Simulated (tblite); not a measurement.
## Geometry relaxation of C4H8Cl2F2Si

System: C4H8Cl2F2Si.
Method: GFN2-xTB geometry optimisation, gas phase (tblite 0.8.0).

It belongs to a series of runs on one base structure; here: H on C replaced by CHCl2.

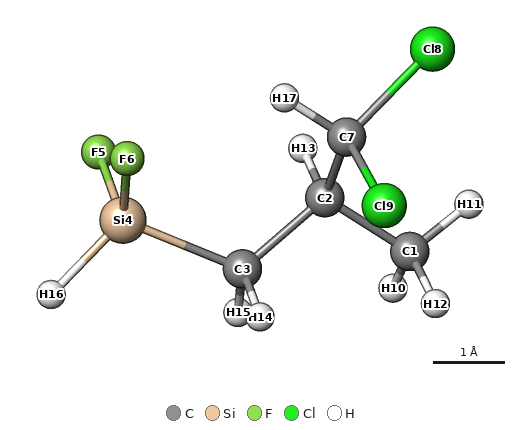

**Figure 1.** The starting structure (ball-and-stick view, seen at a tilt; atoms are numbered from 1 in the order of the input). Bond lengths as drawn: C–C 1.53 to 1.56 Å, C–Cl 1.78 to 1.79 Å, C–H 1.09 to 1.12 Å, C–Si 1.86 Å, F–Si 1.59 to 1.62 Å and H–Si 1.48 Å.

The input:
```
{"job": {"kind": "relax", "xc": "GFN2-xTB", "basis": "xTB"}, "charge": 0, "multiplicity": 1}
C     -1.733300    -0.917100    -0.231400
C     -0.593400    -0.098800     0.378100
C      0.759900    -0.649500    -0.179300
Si     2.330200    -0.091500     0.653000
F      2.204900    -0.480300     2.220900
F      2.412500     1.495200     0.523700
C     -0.766500     1.433000     0.215200
Cl    -2.247900     2.016200     1.029400
Cl    -0.790900     1.935900    -1.489800
H     -1.618200    -1.983000    -0.014700
H     -2.715300    -0.625500     0.180200
H     -1.787000    -0.800800    -1.316500
H     -0.605300    -0.313500     1.477000
H      0.831100    -0.416900    -1.254100
H      0.734900    -1.732600    -0.111900
H      3.526400    -0.735700     0.076100
H      0.050900     1.976800     0.699800
```

The first line tells a small driver script what to run in tblite; the rest is the geometry in Å.

Hardware: 1 CPU thread, shared host.

Command:
```bash
OMP_NUM_THREADS=1 python <driver script> task.json out
```

What the program printed:
```
step      E/eV     max force
  0    -899.84988    1.011
  1    -899.90147    0.480
  2    -899.92750    0.397
  3    -899.94902    0.505
  4    -899.96908    0.305
  5    -899.98411    0.313
  6    -899.99616    0.285
  7    -900.00521    0.312
  8    -900.01023    0.180
  9    -900.01276    0.114
 10    -900.01441    0.106
 11    -900.01604    0.115
 12    -900.01775    0.111
 13    -900.01931    0.103
 14    -900.02057    0.114
 15    -900.02162    0.098
 16    -900.02255    0.075
 17    -900.02330    0.060
 18    -900.02385    0.055
 19    -900.02426    0.052
 20    -900.02461    0.043
 21    -900.02494    0.045
 22    -900.02521    0.035
 23    -900.02541    0.028
 24    -900.02555    0.029
 25    -900.02567    0.029
 26    -900.02579    0.029
 27    -900.02593    0.034
 28    -900.02614    0.042
 29    -900.02644    0.061
 30    -900.02679    0.064
 31    -900.02704    0.038
 32    -900.02715    0.018
 33    -900.02720    0.018
 34    -900.02725    0.020
 35    -900.02732    0.024
 36    -900.02739    0.022
 37    -900.02747    0.022
 38    -900.02756    0.021
 39    -900.02767    0.027
 40    -900.02779    0.027
 41    -900.02789    0.023
 42    -900.02797    0.022
 43    -900.02804    0.020
 44    -900.02812    0.025
 45    -900.02821    0.026
 46    -900.02829    0.020
 47    -900.02835    0.016
 48    -900.02841    0.016
 49    -900.02847    0.020
 50    -900.02855    0.024
 51    -900.02864    0.022
 52    -900.02874    0.025
 53    -900.02886    0.033
 54    -900.02901    0.033
 55    -900.02918    0.030
 56    -900.02930    0.022
 57    -900.02939    0.022
 58    -900.02947    0.021
 59    -900.02958    0.027
 60    -900.02969    0.026
 61    -900.02977    0.017
 62    -900.02981    0.018
 63    -900.02984    0.018
 64    -900.02987    0.015
 65    -900.02992    0.018
 66    -900.02996    0.017
 67    -900.02999    0.012
 68    -900.03002    0.010
```

Trajectory as extended XYZ (Å, eV, eV/Å), 13 of the 69 frames kept, from step=0 to step=68:
```
17
Properties=species:S:1:pos:R:3:forces:R:3 step=0 energy=-899.84988
C    -1.7333   -0.9171   -0.2314   -0.6920   0.0810  -0.0600
C    -0.5934   -0.0988    0.3781    0.1510  -0.4610   0.4740
C     0.7599   -0.6495   -0.1793   -0.7310   0.5160  -0.4710
Si    2.3302   -0.0915    0.6530    0.5730  -0.5660   0.2360
F     2.2049   -0.4803    2.2209    0.1840   0.3830  -0.5520
F     2.4125    1.4952    0.5237    0.2260   0.1100   0.2660
C    -0.7665    1.4330    0.2152    0.2580  -0.5610   0.1490
Cl   -2.2479    2.0162    1.0294    0.0790  -0.1980  -0.1430
Cl   -0.7909    1.9359   -1.4898   -0.0290  -0.1460   0.1160
H    -1.6182   -1.9830   -0.0147    0.1550   0.2490   0.0000
H    -2.7153   -0.6255    0.1802    0.4780   0.0510  -0.1250
H    -1.7870   -0.8008   -1.3165    0.1230   0.0760   0.1570
H    -0.6053   -0.3135    1.4770    0.0400   0.3380  -0.5950
H     0.8311   -0.4169   -1.2541   -0.1900  -0.0430   0.2840
H     0.7349   -1.7326   -0.1119   -0.2270  -0.1400  -0.0090
H     3.5264   -0.7357    0.0761   -0.3720   0.4130   0.4060
H     0.0509    1.9768    0.6998   -0.0270  -0.1030  -0.1330
17
Properties=species:S:1:pos:R:3:forces:R:3 step=6 energy=-899.99616
C    -1.7535   -0.9079   -0.2341   -0.0500   0.0290   0.0330
C    -0.6004   -0.1258    0.3812    0.0720   0.0450   0.1790
C     0.7224   -0.6433   -0.1982   -0.0580   0.0030  -0.1210
Si    2.3166   -0.1049    0.6275    0.2530  -0.0060   0.1320
F     2.2409   -0.4160    2.1944   -0.0270   0.0580   0.0360
F     2.4702    1.4824    0.5918    0.0540   0.1510   0.0590
C    -0.7478    1.3789    0.2199   -0.0270   0.1650  -0.0500
Cl   -2.2332    1.9607    1.0066   -0.1170  -0.0200   0.0960
Cl   -0.7922    1.8865   -1.4734    0.0250  -0.0540  -0.2460
H    -1.6057   -1.9623   -0.0148   -0.1400  -0.0280  -0.0320
H    -2.7060   -0.5888    0.1850    0.0450  -0.0270  -0.0660
H    -1.7708   -0.7750   -1.3136   -0.0400   0.0290   0.0290
H    -0.5983   -0.2872    1.4636   -0.0140  -0.1210   0.0840
H     0.7702   -0.4029   -1.2598   -0.1040   0.0030  -0.0730
H     0.6811   -1.7274   -0.1283   -0.0120  -0.1780  -0.0930
H     3.5333   -0.6907    0.1251    0.0360   0.0140  -0.0100
H     0.0662    1.9358    0.6827    0.1040  -0.0640   0.0430
17
Properties=species:S:1:pos:R:3:forces:R:3 step=11 energy=-900.01604
C    -1.7554   -0.9020   -0.2288   -0.0050  -0.0080   0.0000
C    -0.5967   -0.1289    0.3933    0.0200  -0.0090  -0.0140
C     0.7218   -0.6472   -0.2057    0.0400  -0.0150   0.0170
Si    2.3309   -0.0987    0.6297   -0.0930   0.0260  -0.0310
F     2.2425   -0.3916    2.1996   -0.0330   0.0100   0.0140
F     2.4929    1.4936    0.6187    0.0070  -0.0150   0.0030
C    -0.7463    1.3791    0.2170   -0.0130  -0.0090  -0.0150
Cl   -2.2399    1.9469    1.0116    0.0790   0.0140  -0.0400
Cl   -0.7884    1.8609   -1.4977    0.0030  -0.0660   0.0940
H    -1.6313   -1.9606   -0.0209   -0.0570  -0.0520   0.0020
H    -2.7068   -0.5805    0.1797   -0.0600   0.0470   0.0370
H    -1.7727   -0.7616   -1.3058    0.0010   0.0330  -0.0350
H    -0.5967   -0.3014    1.4748    0.0170  -0.0370   0.0230
H     0.7377   -0.3994   -1.2690    0.0180   0.0230   0.0340
H     0.6709   -1.7382   -0.1529    0.0690   0.0380  -0.0290
H     3.5499   -0.6801    0.1320    0.0490   0.0000  -0.0160
H     0.0806    1.9216    0.6800   -0.0430   0.0200  -0.0430
17
Properties=species:S:1:pos:R:3:forces:R:3 step=17 energy=-900.02330
C    -1.7666   -0.9018   -0.2256    0.0210   0.0200   0.0160
C    -0.5950   -0.1446    0.4019    0.0060  -0.0240  -0.0260
C     0.7262   -0.6486   -0.2077    0.0160   0.0010   0.0070
Si    2.3314   -0.0927    0.6293   -0.0160   0.0140   0.0030
F     2.2254   -0.3767    2.2005   -0.0150  -0.0120  -0.0010
F     2.5033    1.4984    0.6282   -0.0120   0.0000  -0.0220
C    -0.7426    1.3654    0.2188    0.0130  -0.0440   0.0290
Cl   -2.2257    1.9529    1.0072   -0.0280   0.0090   0.0210
Cl   -0.7866    1.8245   -1.4958   -0.0120  -0.0110  -0.0540
H    -1.6714   -1.9676   -0.0272   -0.0030   0.0490  -0.0100
H    -2.7138   -0.5610    0.1855    0.0290   0.0110  -0.0050
H    -1.7765   -0.7453   -1.3029   -0.0190  -0.0180   0.0440
H    -0.5887   -0.3248    1.4837   -0.0040  -0.0030  -0.0380
H     0.7359   -0.3827   -1.2661    0.0200   0.0140   0.0090
H     0.6983   -1.7404   -0.1749   -0.0090   0.0180  -0.0040
H     3.5594   -0.6670    0.1345   -0.0270   0.0160   0.0180
H     0.0801    1.9241    0.6664    0.0400  -0.0430   0.0140
17
Properties=species:S:1:pos:R:3:forces:R:3 step=23 energy=-900.02541
C    -1.7684   -0.8981   -0.2229   -0.0190  -0.0140  -0.0150
C    -0.5920   -0.1507    0.4002   -0.0200  -0.0130   0.0050
C     0.7301   -0.6477   -0.2096   -0.0150   0.0040  -0.0120
Si    2.3270   -0.0867    0.6329    0.0220  -0.0040   0.0140
F     2.2131   -0.3757    2.2022   -0.0100   0.0100   0.0100
F     2.5012    1.5037    0.6226   -0.0160   0.0110  -0.0010
C    -0.7398    1.3574    0.2197    0.0140  -0.0060  -0.0020
Cl   -2.2199    1.9539    1.0091    0.0160  -0.0030   0.0120
Cl   -0.7904    1.8068   -1.5001   -0.0010   0.0200  -0.0040
H    -1.6836   -1.9637   -0.0281    0.0040  -0.0060   0.0180
H    -2.7099   -0.5466    0.1912    0.0090  -0.0020   0.0090
H    -1.7841   -0.7433   -1.2987   -0.0060   0.0000  -0.0160
H    -0.5858   -0.3361    1.4798    0.0060   0.0040   0.0090
H     0.7444   -0.3716   -1.2646    0.0040  -0.0010  -0.0220
H     0.7053   -1.7388   -0.1840   -0.0070  -0.0090  -0.0110
H     3.5557   -0.6582    0.1414    0.0070  -0.0010   0.0110
H     0.0901    1.9076    0.6644    0.0110   0.0110  -0.0050
17
Properties=species:S:1:pos:R:3:forces:R:3 step=28 energy=-900.02614
C    -1.7714   -0.8999   -0.2243    0.0170   0.0100   0.0210
C    -0.5923   -0.1548    0.3973    0.0280   0.0310  -0.0070
C     0.7310   -0.6478   -0.2138    0.0110  -0.0140  -0.0050
Si    2.3263   -0.0851    0.6370   -0.0230  -0.0110  -0.0160
F     2.2044   -0.3710    2.2069   -0.0040   0.0180  -0.0140
F     2.4929    1.5070    0.6198   -0.0060  -0.0210   0.0080
C    -0.7350    1.3537    0.2190   -0.0110   0.0320  -0.0160
Cl   -2.2101    1.9532    1.0158    0.0140   0.0010   0.0100
Cl   -0.7925    1.8085   -1.5012    0.0000   0.0020   0.0260
H    -1.6871   -1.9643   -0.0226   -0.0080  -0.0070  -0.0140
H    -2.7076   -0.5430    0.1961   -0.0150  -0.0090  -0.0070
H    -1.7906   -0.7449   -1.3007   -0.0020  -0.0180   0.0170
H    -0.5836   -0.3388    1.4779   -0.0010  -0.0070  -0.0170
H     0.7485   -0.3691   -1.2689   -0.0030   0.0050   0.0100
H     0.7045   -1.7389   -0.1929    0.0120  -0.0130  -0.0060
H     3.5579   -0.6554    0.1496   -0.0050   0.0080   0.0220
H     0.0979    1.9027    0.6605   -0.0040  -0.0070  -0.0120
17
Properties=species:S:1:pos:R:3:forces:R:3 step=34 energy=-900.02725
C    -1.7735   -0.9009   -0.2215    0.0020   0.0000  -0.0020
C    -0.5887   -0.1566    0.3906    0.0020  -0.0110  -0.0020
C     0.7328   -0.6522   -0.2230    0.0050   0.0000  -0.0020
Si    2.3202   -0.0864    0.6392   -0.0080   0.0040  -0.0030
F     2.1873   -0.3565    2.2105   -0.0130  -0.0030   0.0020
F     2.4778    1.5063    0.6180    0.0080  -0.0010  -0.0060
C    -0.7281    1.3534    0.2158    0.0000  -0.0130   0.0150
Cl   -2.1910    1.9539    1.0321   -0.0060   0.0090   0.0060
Cl   -0.7974    1.8143   -1.4995   -0.0140   0.0000  -0.0140
H    -1.6938   -1.9657   -0.0176    0.0090   0.0050   0.0010
H    -2.7073   -0.5405    0.2018   -0.0040   0.0000  -0.0010
H    -1.8007   -0.7533   -1.2983    0.0080   0.0030  -0.0030
H    -0.5780   -0.3436    1.4702    0.0090   0.0070   0.0040
H     0.7536   -0.3638   -1.2752   -0.0060  -0.0050  -0.0030
H     0.7072   -1.7438   -0.2101   -0.0020   0.0100  -0.0030
H     3.5616   -0.6491    0.1716    0.0090  -0.0090   0.0060
H     0.1111    1.8966    0.6509    0.0010   0.0050   0.0030
17
Properties=species:S:1:pos:R:3:forces:R:3 step=40 energy=-900.02779
C    -1.7723   -0.9008   -0.2203    0.0040  -0.0070   0.0000
C    -0.5854   -0.1578    0.3891   -0.0140   0.0140   0.0060
C     0.7342   -0.6525   -0.2307   -0.0190   0.0120   0.0000
Si    2.3169   -0.0869    0.6388    0.0190  -0.0060   0.0050
F     2.1643   -0.3509    2.2098   -0.0100   0.0020  -0.0050
F     2.4778    1.5053    0.6115    0.0090   0.0030  -0.0050
C    -0.7268    1.3522    0.2177    0.0030   0.0150  -0.0210
Cl   -2.1813    1.9587    1.0453    0.0010  -0.0180   0.0050
Cl   -0.8132    1.8135   -1.4990    0.0000  -0.0050   0.0180
H    -1.6900   -1.9649   -0.0151   -0.0070  -0.0060   0.0020
H    -2.7075   -0.5405    0.2017    0.0260  -0.0040  -0.0040
H    -1.7982   -0.7554   -1.2978    0.0020   0.0050   0.0090
H    -0.5670   -0.3434    1.4691   -0.0100  -0.0110  -0.0060
H     0.7515   -0.3633   -1.2824    0.0040   0.0130  -0.0030
H     0.7082   -1.7437   -0.2211   -0.0020  -0.0050   0.0070
H     3.5656   -0.6522    0.1928   -0.0070  -0.0080   0.0020
H     0.1164    1.8949    0.6460    0.0010   0.0060  -0.0110
17
Properties=species:S:1:pos:R:3:forces:R:3 step=45 energy=-900.02821
C    -1.7685   -0.9025   -0.2196   -0.0050   0.0070  -0.0010
C    -0.5840   -0.1564    0.3887    0.0170  -0.0060  -0.0040
C     0.7336   -0.6496   -0.2354    0.0240  -0.0040   0.0040
Si    2.3165   -0.0879    0.6382   -0.0060   0.0020   0.0000
F     2.1440   -0.3471    2.2080    0.0020   0.0080   0.0020
F     2.4835    1.5039    0.6043    0.0110  -0.0080  -0.0010
C    -0.7265    1.3536    0.2172   -0.0080  -0.0060   0.0130
Cl   -2.1762    1.9566    1.0568    0.0010  -0.0090   0.0030
Cl   -0.8261    1.8123   -1.4969   -0.0030   0.0080  -0.0150
H    -1.6879   -1.9664   -0.0127    0.0060   0.0020  -0.0050
H    -2.7024   -0.5414    0.2013   -0.0220   0.0070   0.0130
H    -1.7941   -0.7552   -1.2962   -0.0010  -0.0120  -0.0130
H    -0.5634   -0.3452    1.4677   -0.0050   0.0040   0.0050
H     0.7502   -0.3588   -1.2870    0.0010   0.0060   0.0110
H     0.7073   -1.7412   -0.2254    0.0000   0.0080  -0.0050
H     3.5674   -0.6598    0.2081   -0.0060  -0.0090  -0.0010
H     0.1197    1.8973    0.6386   -0.0050   0.0010  -0.0050
17
Properties=species:S:1:pos:R:3:forces:R:3 step=51 energy=-900.02864
C    -1.7672   -0.9019   -0.2194    0.0040  -0.0130  -0.0010
C    -0.5806   -0.1564    0.3872   -0.0130  -0.0020  -0.0100
C     0.7369   -0.6469   -0.2392   -0.0150   0.0020   0.0010
Si    2.3167   -0.0892    0.6402   -0.0120  -0.0010   0.0030
F     2.1227   -0.3363    2.2091    0.0130   0.0100   0.0140
F     2.4961    1.5008    0.5954    0.0090  -0.0010  -0.0010
C    -0.7276    1.3530    0.2165    0.0050   0.0000   0.0010
Cl   -2.1693    1.9488    1.0721   -0.0140   0.0090   0.0010
Cl   -0.8432    1.8140   -1.4973   -0.0100  -0.0030   0.0020
H    -1.6847   -1.9654   -0.0118   -0.0050  -0.0100   0.0100
H    -2.7009   -0.5404    0.2043    0.0110  -0.0040  -0.0160
H    -1.7930   -0.7610   -1.2974   -0.0100   0.0140   0.0110
H    -0.5607   -0.3459    1.4667    0.0050   0.0070  -0.0140
H     0.7519   -0.3487   -1.2886    0.0090   0.0000   0.0010
H     0.7086   -1.7384   -0.2352    0.0080   0.0050  -0.0100
H     3.5662   -0.6739    0.2252    0.0050  -0.0120  -0.0010
H     0.1211    1.8998    0.6279    0.0090   0.0010   0.0100
17
Properties=species:S:1:pos:R:3:forces:R:3 step=57 energy=-900.02939
C    -1.7651   -0.9058   -0.2201   -0.0040   0.0050   0.0020
C    -0.5789   -0.1561    0.3816   -0.0050   0.0020   0.0080
C     0.7403   -0.6406   -0.2452   -0.0040   0.0110  -0.0070
Si    2.3162   -0.0931    0.6474    0.0130  -0.0020   0.0040
F     2.1024   -0.3105    2.2184    0.0120   0.0060  -0.0020
F     2.5258    1.4923    0.5804   -0.0060   0.0010  -0.0040
C    -0.7318    1.3533    0.2155   -0.0040   0.0000  -0.0070
Cl   -2.1650    1.9401    1.0939    0.0050   0.0120  -0.0060
Cl   -0.8768    1.8161   -1.4955    0.0030   0.0010   0.0070
H    -1.6812   -1.9683   -0.0061   -0.0070   0.0070  -0.0110
H    -2.6980   -0.5418    0.2021    0.0000  -0.0090   0.0120
H    -1.7974   -0.7655   -1.2979    0.0180  -0.0130   0.0010
H    -0.5551   -0.3427    1.4610    0.0000  -0.0190   0.0050
H     0.7613   -0.3294   -1.2903    0.0040   0.0080  -0.0130
H     0.7153   -1.7320   -0.2569   -0.0120   0.0050   0.0020
H     3.5592   -0.7058    0.2511   -0.0040  -0.0080   0.0100
H     0.1219    1.9019    0.6163   -0.0080  -0.0080  -0.0020
17
Properties=species:S:1:pos:R:3:forces:R:3 step=62 energy=-900.02981
C    -1.7639   -0.9081   -0.2198    0.0040  -0.0040  -0.0020
C    -0.5783   -0.1557    0.3792    0.0020  -0.0030   0.0020
C     0.7422   -0.6328   -0.2516    0.0000  -0.0040   0.0060
Si    2.3170   -0.0960    0.6515   -0.0070   0.0030  -0.0080
F     2.0915   -0.2903    2.2237    0.0030   0.0000   0.0000
F     2.5439    1.4861    0.5680   -0.0050   0.0050  -0.0080
C    -0.7362    1.3533    0.2153    0.0000  -0.0020   0.0070
Cl   -2.1605    1.9397    1.1078   -0.0020   0.0050   0.0010
Cl   -0.8999    1.8174   -1.4930    0.0080  -0.0010  -0.0040
H    -1.6807   -1.9703   -0.0051    0.0070  -0.0050   0.0020
H    -2.6967   -0.5455    0.2042    0.0010   0.0020  -0.0070
H    -1.7936   -0.7716   -1.2978   -0.0070   0.0010  -0.0040
H    -0.5505   -0.3468    1.4578    0.0010  -0.0010   0.0030
H     0.7680   -0.3135   -1.2949   -0.0090   0.0090   0.0130
H     0.7150   -1.7239   -0.2720   -0.0020  -0.0010  -0.0060
H     3.5544   -0.7313    0.2747    0.0030  -0.0060   0.0050
H     0.1214    1.9013    0.6078    0.0020   0.0020   0.0010
17
Properties=species:S:1:pos:R:3:forces:R:3 step=68 energy=-900.03002
C    -1.7628   -0.9101   -0.2204    0.0000   0.0030   0.0020
C    -0.5785   -0.1563    0.3801   -0.0040   0.0000   0.0010
C     0.7421   -0.6307   -0.2519   -0.0050   0.0020  -0.0020
Si    2.3173   -0.0964    0.6515   -0.0030  -0.0030   0.0020
F     2.0912   -0.2822    2.2247   -0.0030   0.0040   0.0050
F     2.5474    1.4849    0.5590   -0.0010  -0.0050  -0.0090
C    -0.7375    1.3529    0.2170    0.0060  -0.0020  -0.0010
Cl   -2.1593    1.9420    1.1114    0.0000  -0.0050  -0.0020
Cl   -0.9032    1.8165   -1.4921    0.0040  -0.0030   0.0020
H    -1.6779   -1.9722   -0.0050   -0.0010   0.0060   0.0000
H    -2.6960   -0.5469    0.2023   -0.0010  -0.0060   0.0000
H    -1.7940   -0.7741   -1.2988    0.0070   0.0000   0.0050
H    -0.5496   -0.3495    1.4583   -0.0080   0.0050   0.0020
H     0.7664   -0.3026   -1.2922    0.0000  -0.0010  -0.0040
H     0.7136   -1.7216   -0.2803    0.0050   0.0040  -0.0040
H     3.5524   -0.7426    0.2857    0.0030   0.0020  -0.0030
H     0.1214    1.9011    0.6062    0.0030   0.0000   0.0080
```

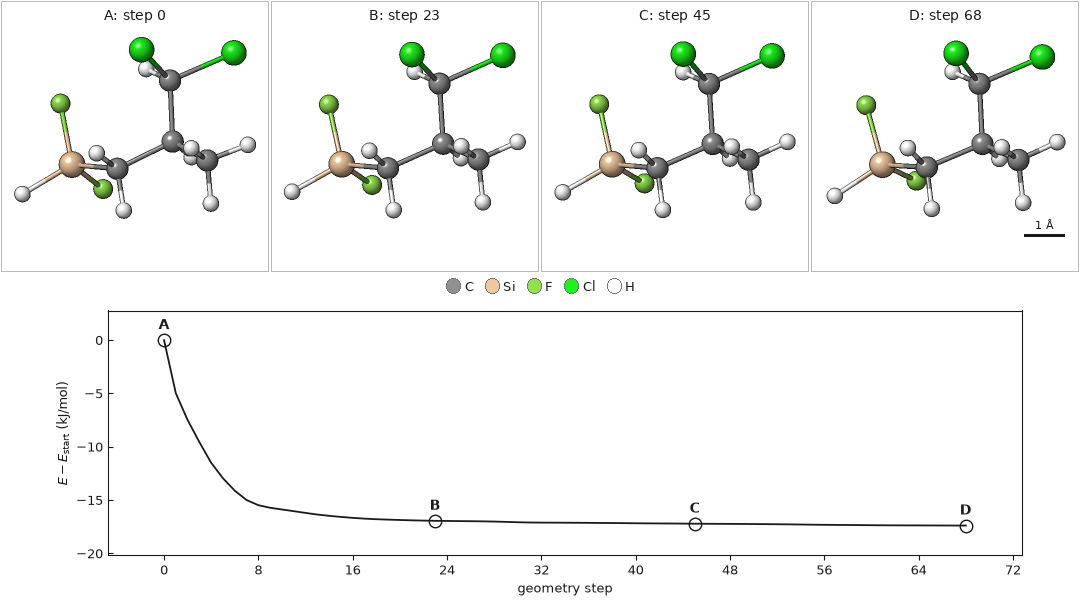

**Figure 2.** Frames of the relaxation (ball-and-stick view, seen at a tilt) above the curves, on which the letters mark them (steps are counted from 0).

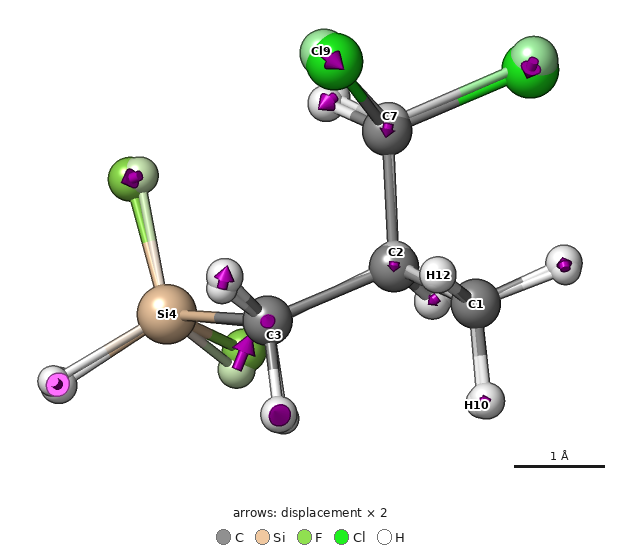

**Figure 3.** Start (faint) and end (solid) with the displacements as pink arrows, magnified 2 times (ball-and-stick view, seen at a tilt). The two geometries are laid on each other by the best rigid fit. F5 moves most after the best rigid fit: 0.23 Å. Largest moves by element: F 0.23 Å, H 0.21 Å, Cl 0.16 Å, C 0.09 Å, Si 0.01 Å. Distances before and after: Si4–H16 1.476 → 1.441 Å, C3–Si4 1.863 → 1.893 Å, C2–C3 1.564 → 1.539 Å, C2–H13 1.120 → 1.096 Å. Among the angles that change: F5–Si4–F6 108.7° → 101.1°, C3–Si4–H16 112.2° → 117.7°, C3–Si4–F6 107.8° → 111.8°. After 68 geometry steps the energy has fallen by 17.4 kJ/mol. Largest force component: 0.73 eV/Å at the start, 0.009 eV/Å at the end. (Atoms are counted from 1 in the order of the input.)

Key numbers:

| quantity | value |
| --- | --- |
| outcome | converged |
| total energy | −900.0300 eV |
| wall time | 1.1 s |
| peak memory | 0.18 GiB |

Hardware used: one thread of Arm Neoverse N1. The machine was shared with other jobs.
